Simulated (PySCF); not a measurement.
## Run report: Si$_{2}$P$_{3}$H$_{7}$, excited-state calculation

System: Si$_{2}$P$_{3}$H$_{7}$, SMILES [SiH3]p1[pH]p1[SiH3].
Method: TDDFT B3LYP/def2-SVPD, vertical, gas phase, core orbitals frozen in the response (PySCF 2.14.0).

The geometry comes from this level: GFN2-xTB, normal-mode sample at 300 K. It belongs to a series of runs on one base structure; here: normal-mode sample 1 at 300 K.

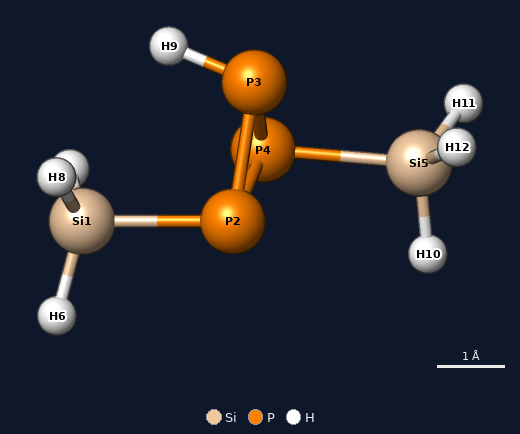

Figure 1. The input geometry (ball-and-stick view, seen at a tilt; atoms are numbered from 1 in the order of the input).

**Input file**
```
{"job": {"kind": "uv", "xc": "B3LYP", "basis": "def2-SVPD", "nstates": 5, "ntriplets": 2}, "charge": 0, "multiplicity": 1}
Si     2.551132     0.345572    -0.029002
P      0.450457     0.880142     0.664791
P     -0.096015    -0.976523     1.508901
P     -0.600440    -0.609690    -0.588953
Si    -2.772511     0.103756    -0.011263
H      3.056263     1.550471    -0.712083
H      2.303705    -0.816883    -0.962340
H      3.185660     0.063488     1.341847
H      0.999237    -1.822448     1.191963
H     -2.833802     1.276807    -0.828877
H     -3.785898    -0.915047    -0.520029
H     -2.979495     0.433450     1.473392
```

The first line tells a small driver script what to run in PySCF; the rest is the geometry in Å.

Launched with:
```bash
OMP_NUM_THREADS=1 python <driver script> task.json out
```

**The program's output**
```
coarse grid: 12464 points
cycle   1  E = -1606.6557830128  dE =  1.641e-01  |g| = 1.720e-01  |ddm| = 4.042e+00
cycle   2  E = -1606.6571452565  dE = -1.362e-03  |g| = 1.493e-01  |ddm| = 7.292e-01
cycle   3  E = -1606.6647789289  dE = -7.634e-03  |g| = 5.058e-02  |ddm| = 3.785e-01
cycle   4  E = -1606.6656334801  dE = -8.546e-04  |g| = 1.456e-02  |ddm| = 1.118e-01
cycle   5  E = -1606.6657057772  dE = -7.230e-05  |g| = 5.341e-03  |ddm| = 3.316e-02
cycle   6  E = -1606.6657161065  dE = -1.033e-05  |g| = 1.441e-03  |ddm| = 1.121e-02
cycle   7  E = -1606.6657168187  dE = -7.122e-07  |g| = 5.131e-04  |ddm| = 3.108e-03
final grid: 97240 points
cycle   8  E = -1606.8493798536  dE = -7.853e-06  |g| = 1.158e-03  |ddm| = 4.187e-02
cycle   9  E = -1606.8493788975  dE =  9.561e-07  |g| = 1.968e-03  |ddm| = 5.969e-03
cycle  10  E = -1606.8493803878  dE = -1.490e-06  |g| = 2.364e-04  |ddm| = 3.403e-03
cycle  11  E = -1606.8493804056  dE = -1.777e-08  |g| = 9.700e-05  |ddm| = 6.193e-04
cycle  12  E = -1606.8493804089  dE = -3.299e-09  |g| = 2.411e-05  |ddm| = 1.998e-04
cycle  13  E = -1606.8493804091  dE = -2.037e-10  |g| = 7.485e-06  |ddm| = 5.482e-05
```

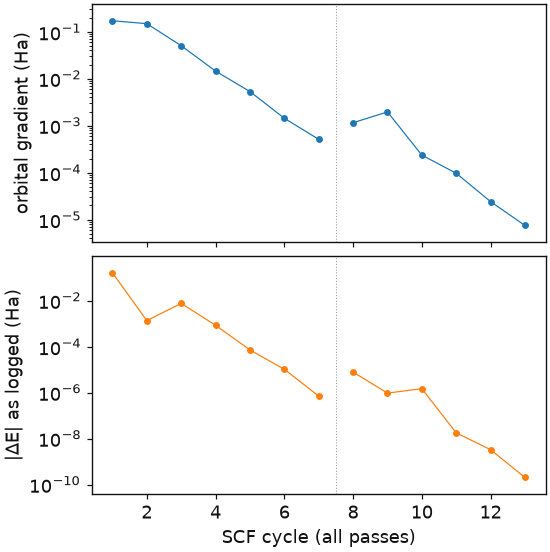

Figure 2. Convergence of the self-consistent field: orbital gradient and size of the energy change against the SCF cycle. The dotted line marks the change from a coarse to the final integration grid. The first 7 cycles use a coarse grid, the final grid takes over at cycle 8, and the field converges after 13 cycles in all.

```
converged SCF energy = -1606.8493804091

Static polarisability (au): isotropic 139.727, principal 114.159 122.333 182.690

Singlet excitations
state   eV       nm        f      main configurations
  1   4.7312    262.1   0.00737   H->L 0.91
  2   4.9364    251.2   0.00184   H->L+1 0.87, H->L+2 0.09
  3   5.0471    245.7   0.00522   H-1->L 0.89
  4   5.1022    243.0   0.01959   H->L+2 0.82
  5   5.3069    233.6   0.01222   H-1->L+1 0.82, H-1->L+2 0.08

Triplet excitations (Tamm-Dancoff, eV): 4.0626 4.4339
```

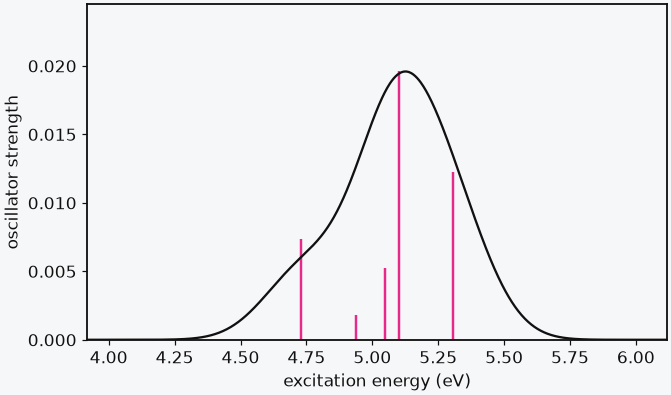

Figure 3. Computed excitations as sticks (degenerate states added up, dark ones marked on the axis), with a Gaussian envelope of 0.35 eV full width at half maximum, scaled to the tallest. Of the 5 states the lowest lies at 4.73 eV (f = 0.007); the strongest line is at 5.10 eV, or 243 nm (f = 0.020).

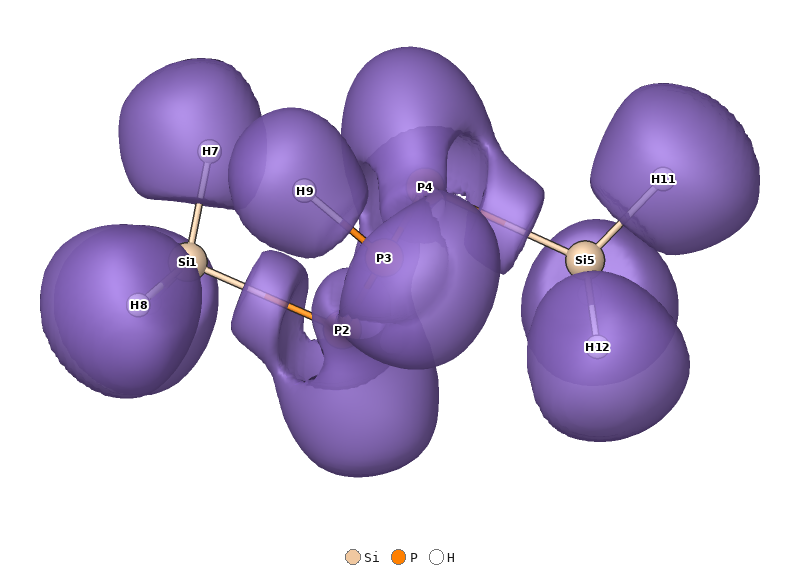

Figure 4. Isosurface of the electron localisation function at 0.75 (purple), seen from the side. Core shells and regions of very low density are left out. The ELF exceeds this value in seven regions around hydrogen nuclei and one joined region spread over several atoms (P). Along the contacts the grid gives the following. P–P (2.11 Å): the ELF peaks at about 0.85 between the atoms (a covalent bond).

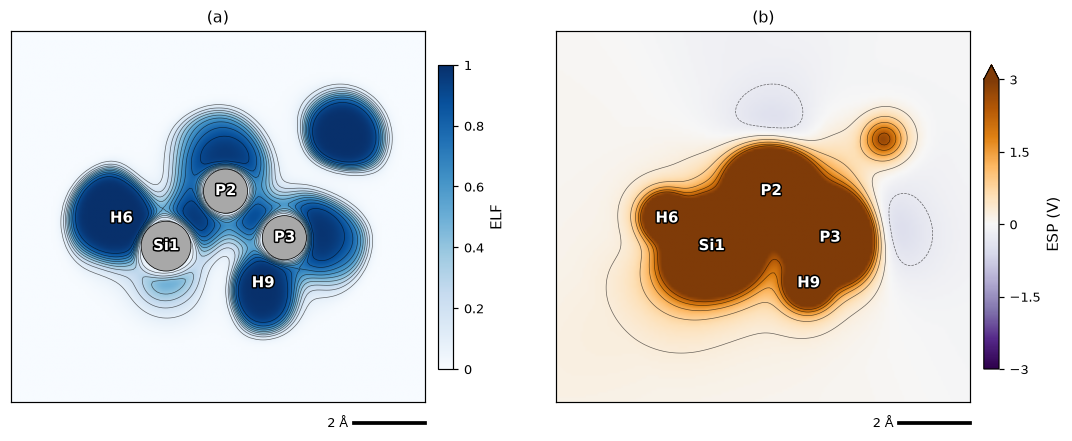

Figure 5. (a) ELF; (b) molecular electrostatic potential on the plane of atoms P2, Si1 and H6. Grey discs, where drawn, cover atomic cores. The section cuts through Si, P and H sites. P–P (2.11 Å): the ELF peaks at about 0.85 between the atoms (a shared electron pair). Si–P (2.28 Å): the ELF peaks at about 0.95 between the atoms, which marks localised, shared-pair bonding. P–H (1.42 Å): the ELF climbs to about 1 towards the hydrogen, as it does in any bond to H.

**Results in brief**

- outcome: converged
- total energy: −1606.849380 hartree
- HOMO: −6.70 eV
- LUMO: −1.03 eV
- dipole moment: 1.13 D
- mean polarisability: 139.73 a.u.
- lowest singlet excitation: 4.73 eV
- hardware: 1 CPU thread, shared host
- wall time: 23 s
- peak memory: 0.73 GiB

Hardware used: one thread of Arm Neoverse V2. The machine was shared with other jobs.
